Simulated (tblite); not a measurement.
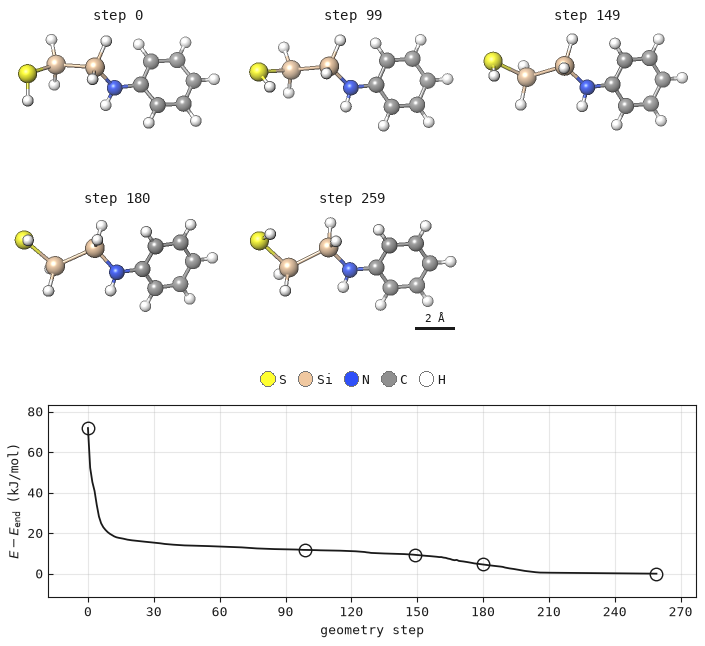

Frames of a relaxation of C6H11NSSi2, marked on the history of the run. Style: ball-and-stick. Shown at a tilt.

All numbers below come from GFN2-xTB geometry optimisation, gas phase (tblite). 

Describe the path.

Answer. After 259 geometry steps the energy has fallen by 71.9 kJ/mol. The largest move after the best rigid fit is that of an H atom, 2.72 Å. Largest moves by element: H 2.72 Å, Si 1.07 Å, S 1.03 Å, C 1.01 Å, N 0.26 Å. Some distances before and after: H–S 1.404 → 1.324 Å, H–N 1.085 → 1.009 Å, Si–Si 2.230 → 2.303 Å, H–Si 1.502 → 1.466 Å. Among the angles between lasting bonds that change: S–Si–H 112.5° → 100.3°, Si–S–H 106.6° → 97.3°, Si–Si–H 108.7° → 116.3°. Among other motions, torsion angles change about Si–Si by about 50°, C–N by about 50°, N–Si by about 40°. Cost: 5.3 s on 1 thread of Arm Neoverse N1, on a shared host. From step 0 to 99: an H atom moves most (0.89 Å), energy −60.1 kJ/mol. From step 99 to 149: H atoms move most (1.04 Å), energy −2.46 kJ/mol. From step 149 to 180: an H atom moves most (1.01 Å), energy −4.76 kJ/mol. From step 180 to 259: an H atom moves most (0.73 Å), energy −4.53 kJ/mol.
